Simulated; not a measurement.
# Layer-resolved density of states of 2H-WSSe bilayer, 2H (AA')

The density of states of 2H-WSSe bilayer, 2H (AA'), projected onto the atoms of each layer (PBE-D3(BJ), 24 × 24 k-points in the plane). Symbols along the top name the layers, the dashed line is the valence edge. The brightest or darkest 1 % of values share one colour.

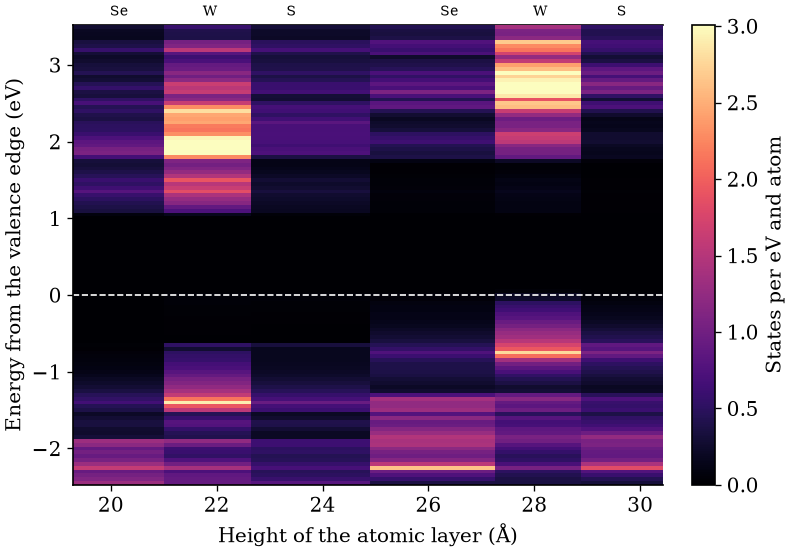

On this mesh of k-points the gap is 1.01 eV, and no layer has states in it. In the top 1 eV of the valence band the W layer at 28.1 Å has the most states per atom (1.14 per eV), in the lowest 1 eV of the conduction band the W layer at 21.9 Å (1.64). Spin–orbit coupling is left out. The sheet is a model: the run doesn't tell whether it can be made.

Values given without a source come from calculations.

The run (SCF, bands and DOS, PBE-D3(BJ), WSeS, 6 atoms, k-mesh 24×24×1, cutoff 420 eV) took 75 s on 4 threads of Arm Neoverse V1, shared host.
